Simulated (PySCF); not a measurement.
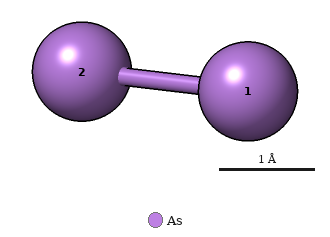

Figure 1. The structure as given in the input (ball-and-stick view, seen at a tilt; atoms are numbered from 1 in the order of the input).

**Excited-state calculation, with input and output: As2 (part 1 of 2)**

System: As2, SMILES [As]#[As].
Method: NEVPT2/6-31G, RHF (PySCF 2.14.0).

The geometry comes from this level: PBE0-D4/def2-TZVP. Figures and captions count atoms from 1; the log counts them from 0 in places.

**Input file (calc.py)**
```python
import numpy
from pyscf import gto, scf, mp, mcscf, mrpt

mol = gto.M(
    atom='''
As
As 1 2.08901
''',
    charge=0,
    verbose=4,
    cart=True,
    max_memory=1860,
    basis='6-31g',
)

mf = scf.RHF(mol)
mf = mf.density_fit(auxbasis='def2-universal-jkfit')
mf.conv_tol = 1e-08
mf.kernel()

pt = mp.MP2(scf.addons.convert_to_uhf(mf)).run()
noons, natorbs = mcscf.addons.make_natural_orbitals(pt)
print('natural occupations', numpy.round(noons[:40], 4))
cas = mcscf.CASSCF(mf, 8, 8)
cas.fix_spin_(ss=0.0)
cas = cas.state_average_([1 / 4] * 4)
cas.kernel(natorbs)
ci2 = mcscf.CASCI(mf, cas.ncas, cas.nelecas)
ci2.fix_spin_(ss=0.0)
ci2.fcisolver.nroots = 4
ci2.kernel(cas.mo_coeff)
states = [ci2.e_tot[i] + mrpt.NEVPT(ci2, root=i).kernel() for i in range(4)]
etot = states[0]
print('E(%s) = %.9f' % ('NEVPT2', etot))

roots = (numpy.array(states[1:]) - states[0]) * 27.211386
print('state  energy (Eh)  excitation (eV)')
for i, e in enumerate(states):
    print('%3d %16.8f %9.4f' % (i, e, (e - states[0]) * 27.211386))
```

Hardware: 1 thread of AMD EPYC (Zen 5), 16 GiB of memory available, shared host.

Command:
```bash
OMP_NUM_THREADS=1 python calc.py
```

**The program's output**
```
PySCF version 2.14.0

[INPUT] num. atoms = 2
[INPUT] num. electrons = 66
[INPUT] charge = 0
[INPUT] spin (= nelec alpha-beta = 2S) = 0
[INPUT] symmetry False subgroup None
[INPUT] Mole.unit = angstrom
[INPUT] Cartesian GTO integrals (6d 10f)
[INPUT] Symbol           X                Y                Z      unit          X                Y                Z       unit  Magmom
[INPUT]  1 As     0.000000000000   0.000000000000   0.000000000000 AA    0.000000000000   0.000000000000   0.000000000000 Bohr   0.0
[INPUT]  2 As     2.089010000000   0.000000000000   0.000000000000 AA    3.947656771478   0.000000000000   0.000000000000 Bohr   0.0

nuclear repulsion = 275.859848776157
number of shells = 22
number of NR pGTOs = 188
number of NR cGTOs = 58
basis = 6-31g
ecp = {}

******** <class 'pyscf.df.df_jk.DFRHF'> ********
method = DFRHF
initial guess = minao
damping factor = 0
level_shift factor = 0
DIIS = <class 'pyscf.scf.diis.CDIIS'>
diis_start_cycle = 1
diis_space = 8
diis_damp = 0
SCF conv_tol = 1e-08
SCF conv_tol_grad = None
SCF max_cycles = 50
direct_scf = False
Set gradient conv threshold to 0.0001
Initial guess from minao.
******** <class 'pyscf.df.df.DF'> ********
auxbasis = def2-universal-jkfit
init E= -4466.01097151039
  HOMO = -0.282996180871446  LUMO = -0.0813255495380796  gap/eV = 5.48774
cycle= 1 E= -4467.68922933954  delta_E= -1.68  |g|= 0.176  |ddm|= 4.32
  HOMO = -0.355961630373336  LUMO = -0.00763838828759273  gap/eV = 9.47836
cycle= 2 E= -4467.69345579883  delta_E= -0.00423  |g|= 0.0231  |ddm|= 0.237
  HOMO = -0.348296785972195  LUMO = -0.00150093024835948  gap/eV = 9.43680
cycle= 3 E= -4467.69378504936  delta_E= -0.000329  |g|= 0.00647  |ddm|= 0.0781
  HOMO = -0.349543241008508  LUMO = -0.00251759317844701  gap/eV = 9.44305
cycle= 4 E= -4467.69381868262  delta_E= -3.36e-05  |g|= 0.00209  |ddm|= 0.0315
  HOMO = -0.349356274526011  LUMO = -0.00237165575961919  gap/eV = 9.44193
cycle= 5 E= -4467.69381966748  delta_E= -9.85e-07  |g|= 0.000359  |ddm|= 0.00454
  HOMO = -0.349307590881362  LUMO = -0.002340778255434  gap/eV = 9.44145
cycle= 6 E= -4467.69381973443  delta_E= -6.7e-08  |g|= 3.5e-05  |ddm|= 0.00164
  HOMO = -0.349313826697741  LUMO = -0.00234824711475154  gap/eV = 9.44141
cycle= 7 E= -4467.69381973542  delta_E= -9.9e-10  |g|= 5.94e-06  |ddm|= 0.000184
  HOMO = -0.349312949255792  LUMO = -0.00234786832281019  gap/eV = 9.44140
```

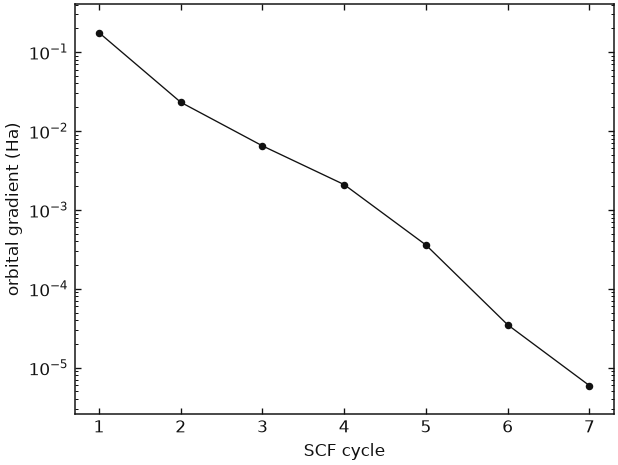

Figure 2. Convergence of the self-consistent field: orbital gradient against the SCF cycle. The residual falls at every step.

```
Extra cycle  E= -4467.69381973545  delta_E= -2.27e-11  |g|= 1.98e-06  |ddm|= 2.06e-05
converged SCF energy = -4467.69381973545

******** <class 'pyscf.mp.dfump2.DFUMP2'> ********
nocc = (np.int64(33), np.int64(33)), nmo = (58, 58)
E(DFUMP2) = -4468.23792929465  E_corr = -0.544109559199394
E(SCS-DFUMP2) = -4468.19103369205  E_corr = -0.497213956607496
E_corr(same-spin) = -0.179674055113589
E_corr(oppo-spin) = -0.364435504085805
natural occupations [2.     2.     2.     2.     2.     2.     2.     2.     2.     2.
 1.9992 1.9992 1.9992 1.9992 1.9992 1.9992 1.9989 1.9988 1.9943 1.9943
 1.9943 1.9943 1.9943 1.9943 1.9943 1.9943 1.9943 1.9941 1.9894 1.9775
 1.9553 1.9094 1.9094 0.093  0.093  0.0432 0.0104 0.0068 0.006  0.006 ]

******** <class 'pyscf.mcscf.addons.StateAverageDFCASSCF'> ********
CAS (4e+4e, 8o), ncore = 29, nvir = 21
max_cycle_macro = 50
max_cycle_micro = 4
conv_tol = 1e-07
conv_tol_grad = None
orbital rotation max_stepsize = 0.02
orbital rotation threshold for CI restart = 0.01
augmented hessian ah_max_cycle = 30
augmented hessian ah_conv_tol = 1e-12
augmented hessian ah_linear dependence = 1e-14
augmented hessian ah_level shift = 1e-08
augmented hessian ah_start_tol = 2.5
augmented hessian ah_start_cycle = 3
augmented hessian ah_grad_trust_region = 3
kf_trust_region = 3
kf_interval = 4
ci_response_space = 4
ci_grad_trust_region = 3
with_dep4 0
natorb = False
canonicalization = True
sorting_mo_energy = False
ao2mo_level = 2
internal_rotation = False
******** <class 'pyscf.mcscf.addons.StateAverageSpinPenaltyFCISolver'> ********
max. cycles = 50
conv_tol = 1e-08
davidson only = True
linear dependence = 1e-12
level shift = 0.001
max iter space = 12
nroots = 4
pspace_size = 400
spin = None
State-average over 4 states with weights [0.25, 0.25, 0.25, 0.25]
DFCASCI/DFCASSCF: density fitting for JK matrix and 2e integral transformation
CASCI E = -4467.65958080116  S^2 = 0.0000000
Set conv_tol_grad to 0.000316228
macro iter   1 ( 20 JK    4 micro), CASSCF E = -4467.67507306031  dE = -1.54922592e-02  S^2 = 0.0000000
               |grad[o]|=0.0844  |ddm|=0.0159  |maxRot[o]|=0.167
macro iter   2 ( 22 JK    4 micro), CASSCF E = -4467.67543274439  dE = -3.59684076e-04  S^2 = 0.0000000
               |grad[o]|=0.00863  |ddm|=0.0038  |maxRot[o]|=0.0413
macro iter   3 ( 14 JK    3 micro), CASSCF E = -4467.67543822597  dE = -5.48158641e-06  S^2 = 0.0000000
               |grad[o]|=0.00108  |ddm|=0.00044  |maxRot[o]|=0.00542
macro iter   4 (  3 JK    1 micro), CASSCF E = -4467.67543823146  dE = -5.48516255e-09  S^2 = 0.0000000
               |grad[o]|=3.22e-05  |ddm|=1.37e-05  |maxRot[o]|=0.000111
1-step CASSCF converged in   4 macro ( 59 JK  12 micro) steps
CASSCF canonicalization
Density matrix diagonal elements [1.97095115 1.72443416 1.68207722 1.70096501 0.55484578 0.32604337
 0.03521628 0.00546704]
CASSCF energy = -4467.67543823146
CASCI E = -4467.67543823146  E(CI) = -11.2238491906719  S^2 = 0.0000000
CASCI state-averaged energy = -4467.67543823146
CASCI energy for each state
  State 0 weight 0.25  E = -4467.79240419589 S^2 = 0.0000000
  State 1 weight 0.25  E = -4467.64219676755 S^2 = 0.0000000
  State 2 weight 0.25  E = -4467.64084869965 S^2 = 0.0000000
  State 3 weight 0.25  E = -4467.62630326274 S^2 = 0.0000000

******** <class 'pyscf.mcscf.df.DFCASCI'> ********
CAS (4e+4e, 8o), ncore = 29, nvir = 21
natorb = False
canonicalization = True
sorting_mo_energy = False
******** <class 'pyscf.fci.addons.SpinPenaltyFCISolver'> ********
max. cycles = 200
conv_tol = 1e-08
davidson only = True
linear dependence = 1e-12
level shift = 0.001
max iter space = 12
nroots = 4
pspace_size = 400
spin = None
DFCASCI/DFCASSCF: density fitting for JK matrix and 2e integral transformation

WARN: Mulitple states found in CASCI solver. First state is used to compute the Fock matrix and natural orbitals in active space.

Density matrix diagonal elements [1.98126079 1.96333502 1.88773235 1.88824723 0.11858136 0.11933883
 0.03554663 0.00595778]
CASCI converged
CASCI state   0  E = -4467.79240419472  E(CI) = -11.3408151539379  S^2 = 0.0000000
CASCI state   1  E = -4467.64219676070  E(CI) = -11.1906077199119  S^2 = 0.0000000
CASCI state   2  E = -4467.64084869588  E(CI) = -11.1892596550924  S^2 = 0.0000000
CASCI state   3  E = -4467.62630326209  E(CI) = -11.1747142213080  S^2 = 0.0000000

******** <class 'pyscf.mrpt.nevpt2.NEVPT'> ********
NEVPT2 (4e+4e, 8o), ncore = 29, nvir = 21
root = 0
Natural occ [1.98243823 1.9635417  1.88824739 1.8877322  0.11933883 0.11858136
 0.03436919 0.0057511 ]
Natural orbital (expansion on meta-Lowdin AOs) in CAS space
               #1        #2        #3        #4        #5
0 As 1s         -0.01339   0.00222  -0.00000  -0.00000   0.00000
0 As 2s          0.15599  -0.03030  -0.00000   0.00000  -0.00000
0 As 3s          0.28976  -0.05125  -0.00000   0.00000  -0.00000
0 As 4s         -0.42162   0.23307   0.00000  -0.00000  -0.00000
0 As 5s          0.00452  -0.06552   0.00000   0.00000  -0.00000
0 As 2px        -0.00009   0.00080  -0.00000   0.00000  -0.00000
0 As 2py        -0.00000  -0.00000  -0.00055  -0.00029   0.00034
0 As 2pz         0.00000   0.00000  -0.00029   0.00055  -0.00065
0 As 3px         0.00178  -0.00630   0.00000  -0.00000   0.00000
0 As 3py         0.00000   0.00000   0.00497   0.00260  -0.00205
0 As 3pz        -0.00000  -0.00000   0.00261  -0.00495   0.00390
0 As 4px        -0.28181   0.65212  -0.00000   0.00000  -0.00000
0 As 4py         0.00000   0.00000  -0.62560  -0.32831   0.32844
0 As 4pz        -0.00000  -0.00000  -0.32830   0.62563  -0.62612
0 As 5px         0.01514  -0.08219  -0.00000   0.00000   0.00000
0 As 5py        -0.00000   0.00000   0.02338   0.01185   0.00228
0 As 5pz         0.00000  -0.00000   0.01227  -0.02258  -0.00434
0 As 3dxx        0.21872  -0.04909   0.00000   0.00000  -0.00000
0 As 3dxy       -0.00000  -0.00000   0.00697   0.00363   0.00253
0 As 3dxz        0.00000  -0.00000   0.00366  -0.00692  -0.00483
0 As 3dyy        0.20699  -0.03735  -0.00000   0.00000  -0.00000
0 As 3dyz       -0.00130   0.00074  -0.00000  -0.00000   0.00000
0 As 3dzz        0.20826  -0.03808  -0.00000   0.00000  -0.00000
0 As 4dxx        0.00062  -0.00123  -0.00000  -0.00000   0.00000
0 As 4dxy        0.00000   0.00000  -0.00656  -0.00351  -0.00233
0 As 4dxz       -0.00000  -0.00000  -0.00344   0.00668   0.00444
0 As 4dyy        0.00434  -0.01613   0.00000   0.00000  -0.00000
0 As 4dyz       -0.00002   0.00019   0.00000   0.00000   0.00000
0 As 4dzz        0.00436  -0.01631   0.00000   0.00000  -0.00000
1 As 1s          0.01339   0.00222   0.00000   0.00000  -0.00000
1 As 2s         -0.15599  -0.03030  -0.00000  -0.00000   0.00000
1 As 3s         -0.28976  -0.05125  -0.00000  -0.00000   0.00000
1 As 4s          0.42162   0.23307  -0.00000  -0.00000   0.00000
1 As 5s         -0.00452  -0.06552  -0.00000  -0.00000   0.00000
1 As 2px        -0.00009  -0.00080   0.00000   0.00000   0.00000
1 As 2py        -0.00000   0.00000  -0.00055  -0.00029  -0.00034
1 As 2pz         0.00000  -0.00000  -0.00029   0.00055   0.00065
1 As 3px         0.00178   0.00630   0.00000  -0.00000   0.00000
1 As 3py         0.00000  -0.00000   0.00497   0.00260   0.00205
1 As 3pz        -0.00000   0.00000   0.00261  -0.00495  -0.00390
1 As 4px        -0.28181  -0.65212   0.00000  -0.00000   0.00000
1 As 4py         0.00000  -0.00000  -0.62560  -0.32831  -0.32844
1 As 4pz        -0.00000   0.00000  -0.32830   0.62563   0.62612
1 As 5px         0.01514   0.08219   0.00000   0.00000   0.00000
1 As 5py        -0.00000  -0.00000   0.02338   0.01185  -0.00228
1 As 5pz        -0.00000   0.00000   0.01227  -0.02258   0.00434
1 As 3dxx       -0.21872  -0.04909  -0.00000   0.00000   0.00000
1 As 3dxy        0.00000   0.00000  -0.00697  -0.00363   0.00253
1 As 3dxz       -0.00000  -0.00000  -0.00366   0.00692  -0.00483
1 As 3dyy       -0.20699  -0.03735  -0.00000  -0.00000   0.00000
1 As 3dyz        0.00130   0.00074   0.00000   0.00000   0.00000
1 As 3dzz       -0.20826  -0.03808  -0.00000  -0.00000   0.00000
1 As 4dxx       -0.00062  -0.00123   0.00000   0.00000  -0.00000
1 As 4dxy       -0.00000   0.00000   0.00656   0.00351  -0.00233
1 As 4dxz        0.00000  -0.00000   0.00344  -0.00668   0.00444
1 As 4dyy       -0.00434  -0.01613   0.00000  -0.00000   0.00000
1 As 4dyz        0.00002   0.00019  -0.00000   0.00000   0.00000
1 As 4dzz       -0.00436  -0.01631   0.00000  -0.00000   0.00000
               #6        #7        #8
0 As 1s          0.00000  -0.00426   0.00995
0 As 2s         -0.00000   0.05394  -0.11677
0 As 3s         -0.00000   0.10900  -0.24824
0 As 4s         -0.00000  -0.21660  -0.33877
0 As 5s         -0.00000   0.13304   0.44862
0 As 2px         0.00000   0.00082   0.00019
0 As 2py        -0.00063   0.00000   0.00000
0 As 2pz        -0.00033  -0.00000  -0.00000
0 As 3px         0.00000  -0.00379  -0.00037
0 As 3py         0.00387   0.00000  -0.00000
0 As 3pz         0.00203   0.00000  -0.00000
0 As 4px         0.00000   0.62070   0.10434
0 As 4py        -0.62573  -0.00000  -0.00000
0 As 4pz        -0.32823  -0.00000   0.00000
0 As 5px        -0.00000  -0.13407  -0.10178
0 As 5py        -0.02284  -0.00000  -0.00000
0 As 5pz        -0.01197   0.00000   0.00000
0 As 3dxx       -0.00000   0.08423  -0.14722
0 As 3dxy       -0.00518  -0.00000  -0.00000
0 As 3dxz       -0.00272   0.00000   0.00000
0 As 3dyy       -0.00000   0.06329  -0.15242
0 As 3dyz       -0.00000   0.00009  -0.00012
0 As 3dzz       -0.00000   0.06320  -0.15230
0 As 4dxx        0.00000   0.00263   0.04581
0 As 4dxy        0.00348  -0.00000  -0.00000
0 As 4dxz        0.00183   0.00000   0.00000
0 As 4dyy       -0.00000   0.03496   0.09252
0 As 4dyz        0.00000   0.00357  -0.00026
0 As 4dzz       -0.00000   0.03145   0.09277
1 As 1s         -0.00000   0.00426   0.00995
1 As 2s          0.00000  -0.05394  -0.11677
1 As 3s          0.00000  -0.10900  -0.24824
1 As 4s          0.00000   0.21660  -0.33877
1 As 5s          0.00000  -0.13304   0.44862
1 As 2px         0.00000   0.00082  -0.00019
1 As 2py         0.00063   0.00000   0.00000
1 As 2pz         0.00033  -0.00000   0.00000
1 As 3px         0.00000  -0.00379   0.00037
1 As 3py        -0.00387  -0.00000  -0.00000
1 As 3pz        -0.00203   0.00000   0.00000
1 As 4px         0.00000   0.62070  -0.10435
1 As 4py         0.62573   0.00000   0.00000
1 As 4pz         0.32823   0.00000  -0.00000
1 As 5px        -0.00000  -0.13407   0.10178
1 As 5py         0.02284  -0.00000  -0.00000
1 As 5pz         0.01197   0.00000  -0.00000
1 As 3dxx        0.00000  -0.08423  -0.14722
1 As 3dxy       -0.00518   0.00000  -0.00000
1 As 3dxz       -0.00272  -0.00000   0.00000
1 As 3dyy        0.00000  -0.06329  -0.15242
1 As 3dyz       -0.00000  -0.00009  -0.00012
1 As 3dzz        0.00000  -0.06320  -0.15230
1 As 4dxx       -0.00000  -0.00263   0.04581
1 As 4dxy        0.00348   0.00000   0.00000
1 As 4dxz        0.00183  -0.00000   0.00000
1 As 4dyy        0.00000  -0.03496   0.09252
1 As 4dyz        0.00000  -0.00357  -0.00026
1 As 4dzz        0.00000  -0.03145   0.09277
<CAS-nat-orb|mo-hf>  30     30      -0.99966308
<CAS-nat-orb|mo-hf>  31     31       0.99886736
<CAS-nat-orb|mo-hf>  32     32      -0.80539003
<CAS-nat-orb|mo-hf>  32     33      -0.59240963
<CAS-nat-orb|mo-hf>  33     32      -0.59242423
<CAS-nat-orb|mo-hf>  33     33       0.80541003
<CAS-nat-orb|mo-hf>  34     34       0.50717834
<CAS-nat-orb|mo-hf>  34     35      -0.84663734
<CAS-nat-orb|mo-hf>  35     34      -0.85035005
<CAS-nat-orb|mo-hf>  35     35      -0.50940004
<CAS-nat-orb|mo-hf>  36     36       0.74615491
<CAS-nat-orb|mo-hf>  36     41       0.43088903
<CAS-nat-orb|mo-hf>  36     44       0.50671607
<CAS-nat-orb|mo-hf>  37     37       0.83974189
<CAS-nat-orb|mo-hf>  37     38      -0.52404675
Using density fitting integrals for NEVPT2
Sr    (-1)',   E = -0.01195465623203
Si    (+1)',   E = -0.00403724272073
Sijrs (0)  ,   E = -0.35891258460951
Sijr  (+1) ,   E = -0.03217882561446
Srsi  (-1) ,   E = -0.01370614629687
Srs   (-2) ,   E = -0.00870818516776
Sij   (+2) ,   E = -0.00157214383794
Sir   (0)' ,   E = -0.01311877874255
Nevpt2 Energy = -0.444188563221850

******** <class 'pyscf.mrpt.nevpt2.NEVPT'> ********
NEVPT2 (4e+4e, 8o), ncore = 29, nvir = 21
root = 1
Natural occ [1.98539892 1.96315997 1.52577594 1.42339252 0.58107254 0.48022805
 0.03565509 0.00531697]
Natural orbital (expansion on meta-Lowdin AOs) in CAS space
               #1        #2        #3        #4        #5
0 As 1s         -0.01346   0.00220  -0.00000  -0.00000   0.00000
0 As 2s          0.15677  -0.03005   0.00000  -0.00000  -0.00000
0 As 3s          0.29134  -0.05071   0.00000   0.00000  -0.00000
0 As 4s         -0.42477   0.23381   0.00000   0.00000  -0.00000
0 As 5s          0.00649  -0.06650   0.00000   0.00000  -0.00000
0 As 2px        -0.00008   0.00080  -0.00000   0.00000   0.00000
0 As 2py        -0.00000   0.00000  -0.00056  -0.00029  -0.00064
0 As 2pz         0.00000  -0.00000  -0.00029   0.00056  -0.00033
0 As 3px         0.00172  -0.00630   0.00000  -0.00000   0.00000
0 As 3py         0.00000  -0.00000   0.00498   0.00257   0.00388
0 As 3pz        -0.00000  -0.00000   0.00258  -0.00497   0.00200
0 As 4px        -0.27261   0.65189  -0.00000   0.00000  -0.00000
0 As 4py         0.00000   0.00000  -0.62763  -0.32442  -0.62768
0 As 4pz        -0.00000  -0.00000  -0.32440   0.62766  -0.32448
0 As 5px         0.01316  -0.08197   0.00000  -0.00000   0.00000
0 As 5py        -0.00000   0.00000   0.02346   0.01171  -0.02285
0 As 5pz         0.00000  -0.00000   0.01213  -0.02266  -0.01195
0 As 3dxx        0.21994  -0.04876   0.00000  -0.00000  -0.00000
0 As 3dxy       -0.00000  -0.00000   0.00699   0.00359  -0.00520
0 As 3dxz        0.00000   0.00000   0.00361  -0.00695  -0.00269
0 As 3dyy        0.20790  -0.03702   0.00000   0.00000  -0.00000
0 As 3dyz       -0.00130   0.00074  -0.00000  -0.00000  -0.00000
0 As 3dzz        0.20917  -0.03774  -0.00000   0.00000  -0.00000
0 As 4dxx        0.00066  -0.00133  -0.00000  -0.00000   0.00000
0 As 4dxy        0.00000   0.00000  -0.00659  -0.00347   0.00349
0 As 4dxz       -0.00000  -0.00000  -0.00340   0.00670   0.00180
0 As 4dyy        0.00485  -0.01633   0.00000  -0.00000  -0.00000
0 As 4dyz        0.00003   0.00019   0.00000   0.00000   0.00000
0 As 4dzz        0.00482  -0.01652   0.00000  -0.00000  -0.00000
1 As 1s          0.01346   0.00220   0.00000   0.00000  -0.00000
1 As 2s         -0.15677  -0.03005  -0.00000  -0.00000   0.00000
1 As 3s         -0.29134  -0.05071  -0.00000  -0.00000   0.00000
1 As 4s          0.42477   0.23381  -0.00000   0.00000   0.00000
1 As 5s         -0.00649  -0.06650  -0.00000  -0.00000   0.00000
1 As 2px        -0.00008  -0.00080   0.00000  -0.00000   0.00000
1 As 2py        -0.00000   0.00000  -0.00056  -0.00029   0.00064
1 As 2pz         0.00000  -0.00000  -0.00029   0.00056   0.00033
1 As 3px         0.00172   0.00630   0.00000  -0.00000   0.00000
1 As 3py         0.00000  -0.00000   0.00498   0.00257  -0.00388
1 As 3pz        -0.00000   0.00000   0.00258  -0.00497  -0.00200
1 As 4px        -0.27261  -0.65189   0.00000  -0.00000   0.00000
1 As 4py         0.00000   0.00000  -0.62763  -0.32442   0.62768
1 As 4pz        -0.00000  -0.00000  -0.32440   0.62766   0.32448
1 As 5px         0.01316   0.08197  -0.00000   0.00000   0.00000
1 As 5py        -0.00000  -0.00000   0.02346   0.01171   0.02285
1 As 5pz         0.00000   0.00000   0.01213  -0.02266   0.01195
1 As 3dxx       -0.21994  -0.04876  -0.00000   0.00000   0.00000
1 As 3dxy        0.00000   0.00000  -0.00699  -0.00359  -0.00520
1 As 3dxz       -0.00000  -0.00000  -0.00361   0.00695  -0.00269
1 As 3dyy       -0.20790  -0.03702  -0.00000  -0.00000   0.00000
1 As 3dyz        0.00130   0.00074   0.00000   0.00000  -0.00000
1 As 3dzz       -0.20917  -0.03774  -0.00000  -0.00000   0.00000
1 As 4dxx       -0.00066  -0.00133   0.00000   0.00000  -0.00000
1 As 4dxy       -0.00000   0.00000   0.00659   0.00347   0.00349
1 As 4dxz        0.00000  -0.00000   0.00340  -0.00670   0.00180
1 As 4dyy       -0.00485  -0.01633   0.00000  -0.00000   0.00000
1 As 4dyz       -0.00003   0.00019  -0.00000   0.00000   0.00000
1 As 4dzz       -0.00482  -0.01652   0.00000  -0.00000   0.00000
               #6        #7        #8
0 As 1s          0.00000  -0.00406   0.00996
0 As 2s         -0.00000   0.05163  -0.11684
0 As 3s         -0.00000   0.10471  -0.24835
0 As 4s         -0.00000  -0.21035  -0.33826
0 As 5s         -0.00000   0.13296   0.44848
0 As 2px         0.00000   0.00083   0.00019
0 As 2py         0.00034   0.00000   0.00000
0 As 2pz        -0.00065  -0.00000  -0.00000
```

Timing: the PySCF run behind this (2 atoms in its input) took 6.3 s of wall time on one thread of AMD EPYC 9R45 (Zen 5). The machine was shared with other jobs.
